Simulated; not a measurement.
## Single-point calculation, with input and output: Yb3H

Yb3H (slab, 4 atoms in the cell), computed with DFT, PBE, plane waves, PAW, no spin polarisation.

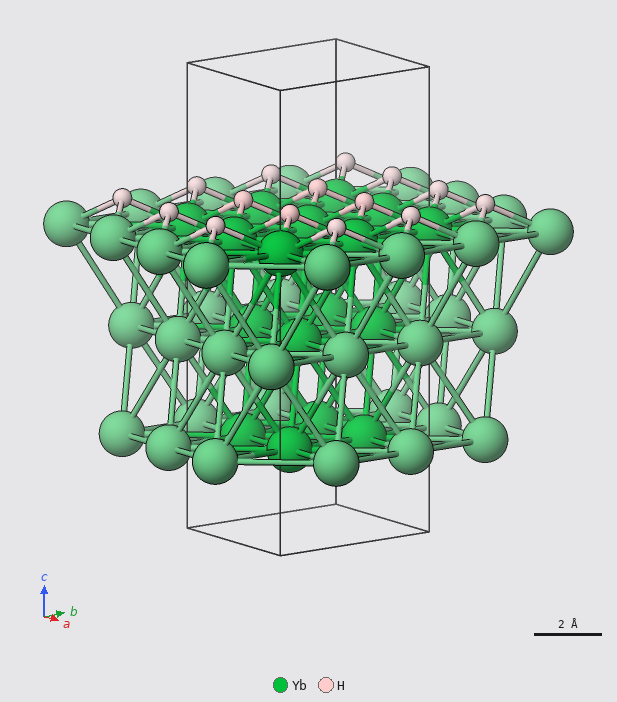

*The structure as given in the input (ball-and-stick view of the 2 × 2 repeat of the cell, with the vacuum cut short, seen slightly off an axis; neighbours outside the cell are drawn fainter). An atom can appear more than once, as a periodic image.*

Near neighbours in the periodic cell (some may lie outside the picture): Yb has 9 Yb at 3.69 to 3.72 Å; Yb has 12 Yb at 3.69 to 3.84 Å; Yb has 3 H at 2.33 Å and 9 Yb at 3.69 to 3.84 Å; H has 3 Yb at 2.33 Å.

### Summary

| quantity | value |
| --- | --- |
| outcome | converged |
| electrons treated | 73 |
| free energy | −41400.6514 eV |
| Fermi energy | 1.929 eV |
| gap on the k-point mesh | none (metallic) |
| largest force (length of the vector) | 0.018 eV/Å |
| hardware | 4 threads of Intel Xeon (Granite Rapids), 32 GiB of memory available, shared host |
| wall time | 8.9 s (CPU time 33 s) |
| peak memory | 0.71 GiB |

### Remarks

Settings chosen away from the usual ones: scf.initial_density.chi_scale set to 0.1.

### Input
```yaml
crystal:
  lattice:
    - [3.6936277499, 0.0, 0.0]
    - [-1.8468138749, 3.1987754635, 0.0]
    - [0.0, 0.0, 25.0316688579]
  atoms:
    - { symbol: Yb, position: [0.6666666666, 0.3333333333, 0.3395698484] }
    - { symbol: Yb, position: [0.3343213818, 0.6686427635, 0.4612454472] }
    - { symbol: Yb, position: [0.0016766504, 0.0033533009, 0.5888202461] }
    - { symbol: H, position: [0.6682689611, 1.3365379223, 0.626652112] }
basis:
  ecutwfc: 420
kpoints:
  mp_grid: { grid: [9, 9, 1] }
hamiltonian:
  xc: pbe
scf:
  occupations: { method: gaussian, width: 0.1 }
  initial_density: { chi_scale: 0.1 }
output:
  forces: true
  eigenvalues: true
efield:
  axis: 3
  dipole_correction: true
  ramp_width: 0.04
```

Launch command:
```bash
dft run input.yaml --threads 4 --pin off --max-ram 10240MiB --backend cpu --events-out ev --progress --plain --runs-dir out
```

### What the program printed
```
band count auto-derived: 45 (N_el = 73.0; filled up to band 37; 44 by the electrons, moments and atoms)
Engine: dft, x86_64-unknown-linux-gnu
Pseudopotentials: kind: paw
Pseudopotential: Yb, paw, valence charge 24, recommended cutoff 420 eV (normal), Yb.paw
Pseudopotential: H, paw, valence charge 1, recommended cutoff 420 eV (normal), H.paw
Functional definition: PBE
  parameter kappa = 0.804
  parameter beta = 0.06672455060314922
  exchange = pbe_x(kappa = kappa, mu = beta*pi^2/3)
  correlation = pbe_c(beta = beta)
Crystal: 4 atoms, lattice volume = 295.751 Å³
Basis set: ecut = 420 eV, 5771 PW (Γ), exchange–correlation on 50×50×360 points (8 copies of the dense FFT grid, shifted against one another)
Bands: 45, of which v1, the nominal top of the filled ones, is band 37 counted from 1 (36 counted from 0)
Symmetry: 2 space group operations
Space group: Cm (ITA 8), of the structure as read, at distance tolerance 6.7e-5 Å
k-points: 25 of 81 (time reversal used)
Non-local potential: Yb, projectors of the file, l = 0: 3, l = 1: 2, l = 2: 2, l = 3: 3
Non-local potential: H, projectors of the file, l = 0: 2, l = 1: 1
PAW form: soft (Blöchl's): semilocal exchange-correlation on the pseudo side does not see the compensation charge
PAW one-centre angular grid: Yb, 590 points (default); XC on 64 Gauss nodes
PAW one-centre angular grid: H, 110 points (default); XC on 64 Gauss nodes
Initial density: superposition of atomic densities (chi_scale 0.1, normalization cell)
Initial wavefunctions: pseudopotential atomic-orbital guess
Functional: x = pbe(κ = 0.804, μ = 0.2195149727645171), c = pbe(β = 0.06672455060314922)
SCF iter   1: F=—  HF=-41401.793051 eV  |F-HF|=—  |Δ(HF+E_count)|=         —  Δρ=3.16e-2  dr2=7.54e0  ethr=3.10e-3  p=-0.001 e·Å  D=-5.92e-4 V/Å  ΔV_dip=0.01 eV  dr2_dipole=1.66e0  V_vac-E_F(+/−)=5.47/5.45 eV  ⟨swp⟩=7.4  Hψ=4705  notcnv=0
efield: sawtooth ramp at fractional position 0.9631 (placed from the atoms, in the widest stretch of the axis that holds none; the zero of the levels goes with the place), width 0.0400; the density the first Hamiltonian is built on has a dipole p = -0.001 e·Å; the dipole correction subtracts the counter field D = -5.92e-4 V/Å, which shifts the + side's vacuum level by +0.01 eV against the − side's; the planar-averaged density in the ramp window peaks in size at 7.4e-7 e/Å³
preconditioner: auto → LDOS  [metal: Δε(μ)=0.001 eV  Ē_g=9.259 eV  σ=0.100 eV  W_gap=0.01  n_scr=58 (ndim 8)  ℏωp=17.7 eV  f_vac=0.569  D(μ)=4.04/eV (n_scr^D=12)  β→1.0]
SCF iter   2: F=—  HF=-41431.060773 eV  |F-HF|=—  |Δ(HF+E_count)|=    2.93e1  Δρ=7.37e-1  dr2=2.47e3  ethr=3.10e-3  p=-0.021 e·Å  D=-1.26e-2 V/Å  ΔV_dip=0.32 eV  dr2_dipole=3.60e2  V_vac-E_F(+/−)=-0.10/-0.41 eV  ⟨swp⟩=10.0  Hψ=5028  notcnv=0  defer=41  recentre
SCF iter   3: F=—  HF=-41401.565394 eV  |F-HF|=—  |Δ(HF+E_count)|=    2.95e1  Δρ=2.65e-2  dr2=6.05e0  ethr=3.10e-3  p=-0.001 e·Å  D=-5.94e-4 V/Å  ΔV_dip=0.01 eV  dr2_dipole=1.26e0  V_vac-E_F(+/−)=5.46/5.45 eV  ⟨swp⟩=6.5  Hψ=4583  notcnv=0
SCF iter   4: F=—  HF=-41401.355365 eV  |F-HF|=—  |Δ(HF+E_count)|=   2.10e-1  Δρ=2.40e-2  dr2=4.88e0  ethr=3.10e-3  p=-0.005 e·Å  D=-2.80e-3 V/Å  ΔV_dip=0.07 eV  dr2_dipole=1.06e0  V_vac-E_F(+/−)=5.31/5.24 eV  ⟨swp⟩=1.2  Hψ=1342  notcnv=0  defer=37
SCF iter   5: F=—  HF=-41401.101385 eV  |F-HF|=—  |Δ(HF+E_count)|=   2.54e-1  Δρ=1.96e-2  dr2=3.03e0  ethr=3.10e-3  p=-0.010 e·Å  D=-5.84e-3 V/Å  ΔV_dip=0.15 eV  dr2_dipole=3.85e-1  V_vac-E_F(+/−)=5.11/4.96 eV  ⟨swp⟩=1.6  Hψ=1382  notcnv=0  defer=73
SCF iter   6: F=—  HF=-41400.690708 eV  |F-HF|=—  |Δ(HF+E_count)|=   4.11e-1  Δρ=9.24e-3  dr2=7.36e-1  ethr=3.10e-3  p=-0.030 e·Å  D=-1.84e-2 V/Å  ΔV_dip=0.46 eV  dr2_dipole=1.28e-1  V_vac-E_F(+/−)=4.27/3.81 eV  ⟨swp⟩=4.0  Hψ=2146  notcnv=0  defer=76
SCF iter   7: F=—  HF=-41400.735340 eV  |F-HF|=—  |Δ(HF+E_count)|=   4.46e-2  Δρ=1.23e-2  dr2=6.73e-1  ethr=1.01e-3  p=-0.031 e·Å  D=-1.91e-2 V/Å  ΔV_dip=0.48 eV  dr2_dipole=5.89e-2  V_vac-E_F(+/−)=4.10/3.62 eV  ⟨swp⟩=2.5  Hψ=1507  notcnv=0  defer=74
SCF iter   8: F=—  HF=-41400.714868 eV  |F-HF|=—  |Δ(HF+E_count)|=   2.05e-2  Δρ=1.30e-2  dr2=1.06e0  ethr=9.22e-4  p=-0.034 e·Å  D=-2.06e-2 V/Å  ΔV_dip=0.52 eV  dr2_dipole=2.29e-1  V_vac-E_F(+/−)=3.83/3.31 eV  ⟨swp⟩=2.9  Hψ=1263  notcnv=0  defer=73
SCF iter   9: F=—  HF=-41400.692401 eV  |F-HF|=—  |Δ(HF+E_count)|=   2.25e-2  Δρ=9.73e-3  dr2=5.99e-1  ethr=9.22e-4  p=-0.031 e·Å  D=-1.87e-2 V/Å  ΔV_dip=0.47 eV  dr2_dipole=1.24e-1  V_vac-E_F(+/−)=3.81/3.35 eV  ⟨swp⟩=1.2  Hψ=1063  notcnv=0  defer=73
SCF iter  10: F=—  HF=-41400.707477 eV  |F-HF|=—  |Δ(HF+E_count)|=   1.51e-2  Δρ=2.07e-2  dr2=1.22e0  ethr=8.20e-4  p=-0.028 e·Å  D=-1.70e-2 V/Å  ΔV_dip=0.43 eV  dr2_dipole=3.37e-2  V_vac-E_F(+/−)=3.60/3.18 eV  ⟨swp⟩=3.4  Hψ=1861  notcnv=0  defer=73  recentre
SCF iter  11: F=—  HF=-41400.679606 eV  |F-HF|=—  |Δ(HF+E_count)|=   2.79e-2  Δρ=8.98e-3  dr2=4.44e-1  ethr=8.20e-4  p=-0.028 e·Å  D=-1.70e-2 V/Å  ΔV_dip=0.43 eV  dr2_dipole=7.40e-2  V_vac-E_F(+/−)=3.61/3.18 eV  ⟨swp⟩=2.8  Hψ=1841  notcnv=0  defer=69
SCF iter  12: F=—  HF=-41400.658846 eV  |F-HF|=—  |Δ(HF+E_count)|=   2.08e-2  Δρ=5.28e-3  dr2=1.41e-1  ethr=6.08e-4  p=-0.025 e·Å  D=-1.53e-2 V/Å  ΔV_dip=0.38 eV  dr2_dipole=1.88e-2  V_vac-E_F(+/−)=3.50/3.12 eV  ⟨swp⟩=1.1  Hψ=1298  notcnv=0  defer=69
SCF iter  13: F=—  HF=-41400.652153 eV  |F-HF|=—  |Δ(HF+E_count)|=   6.69e-3  Δρ=2.02e-3  dr2=2.80e-2  ethr=1.94e-4  p=-0.024 e·Å  D=-1.49e-2 V/Å  ΔV_dip=0.37 eV  dr2_dipole=7.01e-3  V_vac-E_F(+/−)=3.44/3.07 eV  ⟨swp⟩=1.4  Hψ=1115  notcnv=0  defer=70
SCF iter  14: F=—  HF=-41400.651248 eV  |F-HF|=—  |Δ(HF+E_count)|=   9.05e-4  Δρ=8.95e-4  dr2=2.57e-3  ethr=3.84e-5  p=-0.023 e·Å  D=-1.41e-2 V/Å  ΔV_dip=0.35 eV  dr2_dipole=2.38e-5  V_vac-E_F(+/−)=3.41/3.05 eV  ⟨swp⟩=1.2  Hψ=1066  notcnv=0  defer=70
SCF iter  15: F=—  HF=-41400.651630 eV  |F-HF|=—  |Δ(HF+E_count)|=   3.82e-4  Δρ=1.10e-3  dr2=5.01e-3  ethr=3.52e-6  p=-0.023 e·Å  D=-1.40e-2 V/Å  ΔV_dip=0.35 eV  dr2_dipole=8.22e-4  V_vac-E_F(+/−)=3.42/3.07 eV  ⟨swp⟩=2.0  Hψ=1532  notcnv=0  defer=70
SCF iter  16: F=—  HF=-41400.651409 eV  |F-HF|=—  |Δ(HF+E_count)|=   2.21e-4  Δρ=6.06e-4  dr2=1.93e-3  ethr=3.52e-6  p=-0.022 e·Å  D=-1.37e-2 V/Å  ΔV_dip=0.34 eV  dr2_dipole=2.02e-4  V_vac-E_F(+/−)=3.41/3.07 eV  ⟨swp⟩=2.5  Hψ=1927  notcnv=0  defer=70
SCF iter  17: F=—  HF=-41400.651338 eV  |F-HF|=—  |Δ(HF+E_count)|=   7.08e-5  Δρ=1.33e-4  dr2=9.55e-5  ethr=2.65e-6  p=-0.022 e·Å  D=-1.37e-2 V/Å  ΔV_dip=0.34 eV  dr2_dipole=9.43e-7  V_vac-E_F(+/−)=3.41/3.06 eV  ⟨swp⟩=1.0  Hψ=1099  notcnv=0  defer=70
SCF iter  18: F=—  HF=-41400.651383 eV  |F-HF|=—  |Δ(HF+E_count)|=   4.51e-5  Δρ=1.32e-4  dr2=5.97e-5  ethr=1.31e-7  p=-0.022 e·Å  D=-1.37e-2 V/Å  ΔV_dip=0.34 eV  dr2_dipole=1.45e-7  V_vac-E_F(+/−)=3.40/3.06 eV  ⟨swp⟩=1.3  Hψ=1080  notcnv=0  defer=70
SCF iter  19: F=—  HF=-41400.651387 eV  |F-HF|=—  |Δ(HF+E_count)|=   3.75e-6  Δρ=1.53e-4  dr2=9.38e-5  ethr=8.17e-8  p=-0.022 e·Å  D=-1.37e-2 V/Å  ΔV_dip=0.34 eV  dr2_dipole=1.07e-5  V_vac-E_F(+/−)=3.40/3.06 eV  ⟨swp⟩=2.1  Hψ=1621  notcnv=0  defer=70
SCF iter  20: F=—  HF=-41400.651384 eV  |F-HF|=—  |Δ(HF+E_count)|=   2.62e-6  Δρ=7.19e-5  dr2=2.13e-5  ethr=8.17e-8  p=-0.022 e·Å  D=-1.37e-2 V/Å  ΔV_dip=0.34 eV  dr2_dipole=1.64e-6  V_vac-E_F(+/−)=3.40/3.06 eV  ⟨swp⟩=1.0  Hψ=1077  notcnv=0  defer=70
SCF iter  21: F=—  HF=-41400.651384 eV  |F-HF|=—  |Δ(HF+E_count)|=   2.91e-7  Δρ=1.93e-5  dr2=1.96e-6  ethr=2.92e-8  p=-0.022 e·Å  D=-1.37e-2 V/Å  ΔV_dip=0.34 eV  dr2_dipole=1.89e-7  V_vac-E_F(+/−)=3.40/3.06 eV  ⟨swp⟩=1.2  Hψ=1061  notcnv=0  defer=70
SCF iter  22: F=—  HF=-41400.651384 eV  |F-HF|=—  |Δ(HF+E_count)|=   1.17e-7  Δρ=1.72e-5  dr2=1.14e-6  ethr=2.69e-9  p=-0.022 e·Å  D=-1.37e-2 V/Å  ΔV_dip=0.34 eV  dr2_dipole=5.00e-8  V_vac-E_F(+/−)=3.40/3.06 eV  ⟨swp⟩=2.3  Hψ=1921  notcnv=0  defer=70
SCF iter  23: F=—  HF=-41400.651384 eV  |F-HF|=—  |Δ(HF+E_count)|=   6.21e-8  Δρ=1.18e-5  dr2=4.61e-7  ethr=1.56e-9  p=-0.022 e·Å  D=-1.38e-2 V/Å  ΔV_dip=0.34 eV  dr2_dipole=3.70e-9  V_vac-E_F(+/−)=3.40/3.05 eV  ⟨swp⟩=1.1  Hψ=1057  notcnv=0  defer=70
SCF iter  24: F=-41400.651384 eV  HF=-41400.651384 eV  |F-HF|=7.63e-8  |Δ(HF+E_count)|=  9.24e-10  Δρ=4.46e-6  dr2=9.13e-8  ethr=1.37e-10  p=-0.022 e·Å  D=-1.38e-2 V/Å  ΔV_dip=0.34 eV  dr2_dipole=1.47e-8  V_vac-E_F(+/−)=3.40/3.05 eV  ⟨swp⟩=15.5  Hψ=7849  notcnv=0
SCF 1 converged in 24 iterations: F = -41400.651384 eV  dr2 = 9.13e-8
  greatest PAW one-centre occupation: 0.997 electrons in one spin orbital (limit 2), on the Yb atom at site 1 (counted from 0), in its partial waves of l = 0
```

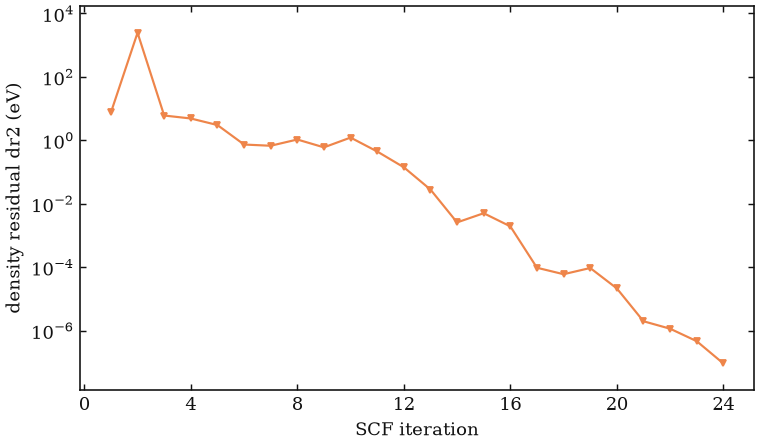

*Convergence of the self-consistent field: density residual dr2 against the SCF iteration.*

The residual falls unevenly and jumps up by a factor of two or more 2 times on the way down.

```
SCF converged after 24 iterations
Free energy (F): -41400.651384 eV
Harris-Foulkes:  -41400.651384 eV  (|F-HF|=7.63e-8)
Internal energy: -41400.619463 eV  (E = F + TS)
E sigma→0 (E₀):  -41400.635423 eV
Entropy (-TS):   -0.031921 eV (-7.980 meV/atom)
Fermi energy:    1.928991 eV
Dipole field:    D = -0.013887 V/Å  (p = -0.022697 e·Å, saw-weighted, corrected)
Work function:   Φ+ = 3.4001 eV   Φ− = 3.0525 eV
Levels:          The Fermi level and band energies are counted from a zero that moves with the ramp; work functions are not
--- Per-component energies (eV) ---
  E_band       = -629.830125
  E_kinetic    = 1071.165834
  E_local      = -88784.461964  (includes V_loc(G=0)·N_el)
  E_nonlocal   = 1659.141404
  E_hartree    = 42849.378650
  E_xc         = -495.657803
  E_vxc        = -617.251412  (∫ρ·V_xc dr)
  E_paw        = -22066.300663  (= ΣΔE_a)
  E_vpaw       = 343.293324  (= ΣTr[D̂ρ^β])
  E_aug_tail   = -0.001133  (compensation charges beyond the density's cutoff)
  E_efield     = 0.000158  (sawtooth field / dipole correction)
  E_vefield    = -0.447822  (∫n·V_field dr)
  E_ewald      = 24366.116053
  E_smearing   = -0.031921  (= −TS)
  E_closure    = 0.000000  (closes the sum)
  Σ components = -41400.651384   (vs F -41400.651384, Δ=0.00e0)
--- Forces (eV/Å), atoms counted from 1 ---
  atom   1  Yb     0.00000000     0.00188688     0.00091034
  atom   2  Yb    -0.00000000    -0.00095204    -0.01057290
  atom   3  Yb    -0.00000000    -0.00191619     0.01742257
  atom   4  H      0.00000000     0.00098069    -0.00776250
  max |Σ_I F_I| component: 2.50e-6 eV/Å
--- Band table (eV; the first three rows and the last of 25) ---
  k-point 0: bands = ["-49.7561", "-49.6535", "-49.6118", "-22.2402", "-22.0743", "-22.0254", "-22.0252", "-21.9190", "-21.9073", "-21.9070", "-21.8705", "-21.8703", "-3.6499", "-2.4985", "-1.0252", "1.2288", "1.5080", "1.5165", "1.5299", "1.5589", "1.5872", "1.6009", "1.6009", "1.6108", "1.6109", "1.6117", "1.6117", "1.6419", "1.6491", "1.6493", "1.6663", "1.6665", "1.6736", "1.6815", "1.6815", "1.6842", "1.8794", "2.3865", "3.2659", "4.0325", "4.7919", "4.7930", "4.9393", "4.9772", "4.9773"]
  k-point 1: bands = ["-49.7548", "-49.6521", "-49.6105", "-22.2338", "-22.0722", "-22.0557", "-22.0329", "-21.9456", "-21.9149", "-21.9127", "-21.9011", "-21.8773", "-3.4406", "-2.2598", "-0.7987", "1.2423", "1.5119", "1.5200", "1.5366", "1.5635", "1.5874", "1.5988", "1.6048", "1.6089", "1.6131", "1.6142", "1.6158", "1.6261", "1.6415", "1.6466", "1.6561", "1.6626", "1.6676", "1.6709", "1.6722", "1.6827", "1.8706", "2.4730", "3.3402", "3.9771", "4.3549", "4.6003", "4.7567", "5.0282", "5.1192"]
  k-point 2: bands = ["-49.7513", "-49.6486", "-49.6071", "-22.2188", "-22.1423", "-22.0563", "-22.0524", "-22.0291", "-21.9729", "-21.9349", "-21.9120", "-21.8952", "-2.8904", "-1.5954", "-0.2090", "1.3110", "1.5241", "1.5308", "1.5525", "1.5726", "1.5873", "1.5914", "1.5988", "1.6047", "1.6110", "1.6165", "1.6175", "1.6258", "1.6295", "1.6327", "1.6342", "1.6490", "1.6506", "1.6624", "1.6698", "1.6835", "1.8483", "2.6224", "3.3477", "3.4609", "3.7352", "4.2363", "4.6919", "5.3985", "5.4789"]
  k-point 24: bands = ["-49.7457", "-49.6428", "-49.6017", "-22.2373", "-22.1977", "-22.1284", "-22.1229", "-22.0748", "-22.0156", "-21.9967", "-21.9594", "-21.9119", "-1.9504", "-0.0840", "0.9138", "1.5192", "1.5460", "1.5577", "1.5632", "1.5693", "1.5786", "1.5862", "1.5904", "1.5960", "1.6004", "1.6109", "1.6139", "1.6230", "1.6288", "1.6375", "1.6440", "1.6533", "1.6585", "1.6649", "1.6717", "1.6988", "2.1543", "2.5203", "2.7064", "2.8901", "3.3221", "4.2493", "4.4233", "5.1835", "5.3570"]
```
